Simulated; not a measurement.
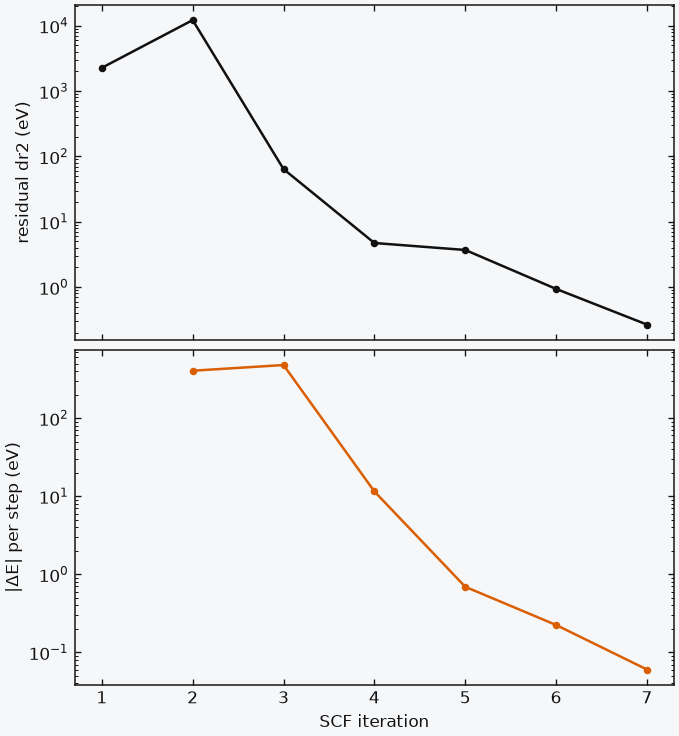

The plot shows the SCF iterations of a calculation: density residual dr2, step-to-step change of the Harris–Foulkes energy.

BeGe3F4 (8 atoms in the cell), run with an electronic-structure code.

```
crystal:
  lattice:
    - [2.903841636, 0.0, 0.0]
    - [-1.451920818, 2.5148006254, 0.0]
    - [0.0, 0.0, 17.0328284475]
  atoms:
    - { symbol: Be, position: [0.0, 0.0, 0.1413547099] }
    - { symbol: Ge, position: [0.3333333333, 0.6666666667, 0.379522371] }
    - { symbol: Ge, position: [0.6666666667, 0.3333333333, 0.636251696] }
    - { symbol: Ge, position: [0.3333333333, 0.6666666667, 0.89492744] }
    - { symbol: F, position: [0.0, 0.0, 0.0590704938] }
    - { symbol: F, position: [0.3333333333, 0.6666666667, 0.1747286334] }
    - { symbol: F, position: [0.6666666667, 0.3333333333, 0.5290984846] }
    - { symbol: F, position: [0.3333333333, 0.6666666667, 0.7884351012] }
kpoints:
  mp_grid: { grid: [12, 12, 4] }
hamiltonian:
  xc: pbe
  pseudopotentials: { kind: paw, source: dft }
scf:
  occupations: { method: gaussian, width: 0.1 }
output:
  forces: true
  eigenvalues: true
  stress: true
```

Run as:
```bash
dft run input.yaml --threads 1 --pin off --max-ram 2560MiB --backend cpu --events-out ev --progress --plain --runs-dir out
```

Question: How did this run end?

Answer: It was still iterating, at step 7, when the time limit ended it. The residual first shoots up to about 1.2 × 10⁴ at step 2. It is still falling at the last step (down to 0.27). From the first spectrum the program read the system as a metal and chose the LDOS preconditioner.

Timing: the run behind this (8 atoms in its input) was stopped at its time limit after 6.8 min of wall time on one thread of Intel Xeon at 2.5 GHz (Skylake/Cascade Lake), with a peak memory of 1.5 GiB. The host was shared with other jobs. The program was a development build.
